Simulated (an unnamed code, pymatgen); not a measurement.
# An unknown phase: cell and symmetry from its lines

The list is the powder pattern of one crystalline phase, taken with neutrons of λ = 2.52 Å. Its formula is CaMg6Sc. Its calculated density is 1.93 g/cm³.

Simulated with pymatgen: kinematic powder neutron diffraction, constant wavelength, bound coherent scattering lengths of natural elements, Lorentz factor 1/(sin² θ cos θ), nuclear scattering alone; isotropic B of 1.43 Å² (Sc), 1.23 Å² (Ca) and 1.46 Å² (Mg). Listed are the 25 strongest lines between 10° and 80°.

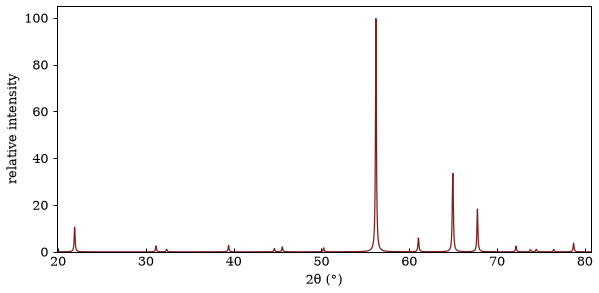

| 2θ (°) | I |
| --- | --- |
| 21.891 | 10.8 |
| 31.143 | 1.3 |
| 31.163 | 1.3 |
| 32.371 | 1.1 |
| 39.422 | 2.8 |
| 44.637 | 1.4 |
| 45.535 | 1.1 |
| 45.550 | 1.1 |
| 50.234 | 0.9 |
| 50.262 | 0.9 |
| 56.209 | 100.0 |
| 61.037 | 3.1 |
| 61.061 | 3.1 |
| 64.943 | 19.3 |
| 64.990 | 19.3 |
| 67.766 | 18.4 |
| 69.449 | 0.1 |
| 72.165 | 2.4 |
| 73.787 | 0.5 |
| 73.820 | 0.5 |
| 74.448 | 0.6 |
| 74.492 | 0.6 |
| 76.451 | 0.5 |
| 76.462 | 0.5 |
| 78.718 | 3.8 |

Q: What are the crystal system, the lattice parameters and the possible space groups?

The lines index on orthorhombic axes, where 1/d² = h²/a² + k²/b² + l²/c². Least squares over the listed lines gives 1/a² = 0.011362, 1/b² = 0.011347 and 1/c² = 0.048943 Å⁻².

```
2θ (°)  1/d² obs  hkl  1/d² calc
21.891   0.02271  110    0.02271
31.143   0.04539  020    0.04539
31.163   0.04545  200    0.04545
32.371   0.04894  001    0.04894
39.422   0.07165  111    0.07165
44.637   0.09084  220    0.09084
45.535   0.09433  021    0.09433
45.550   0.09439  201    0.09439
50.234   0.11349  130    0.11349
50.262   0.11361  310    0.11361
56.209   0.13978  221    0.13978
61.037   0.16243  131    0.16243
61.061   0.16255  311    0.16255
64.943   0.18156  040    0.18156
```

(The table shows the first 14 lines; the rest index alike.) Cell: a = 9.3815 Å, b = 9.3875 Å, c = 4.5202 Å; volume 398.1 Å³. The axes may be named in another order, which changes the symbols below.

All indices obey h+k=2n, so the lattice is C-centred (C). The space group sets no further condition on zones or rows. Absences alone leave C222, Cmm2, C2mm, Cm2m and Cmmm; intensities must choose among them.

Z = ρV/(1.6605 M) = 1.93 × 398.1/(1.6605 × 230.86) = 2.00, so Z = 2.

The structure behind the pattern is CaMg6Sc in Cmmm (no. 65):

```
site  atom       x       y    z
  2d    Sc       0       0  1/2
  2c    Ca     1/2       0  1/2
  4g    Mg  0.7627       0    0
  4i    Mg     1/2  0.7373    0
  4f    Mg     1/4     3/4  1/2
```

A made-up structure: cell and coordinates come from a r2SCAN relaxation of a made-up starting structure.

Measured cost of the runs behind these results (CaMg6Sc), all on 4 threads of Arm Neoverse V2, shared host:

| program | run | level | atoms | k-mesh | cutoff | wall time |
| --- | --- | --- | --- | --- | --- | --- |
| pymatgen | neutron powder pattern | – | – | – | – | 1.2 s |
| unnamed code | cell relaxation | r2SCAN | 8 | 5×5×5 | 500 eV | 4.1 min |

[Logs are printed without paths, hosts, clocks, repeated set-up lines and the standing remarks that a program may print on its own settings, such as how far it seeks lower states.]

[A formula made up here can match a known compound.]
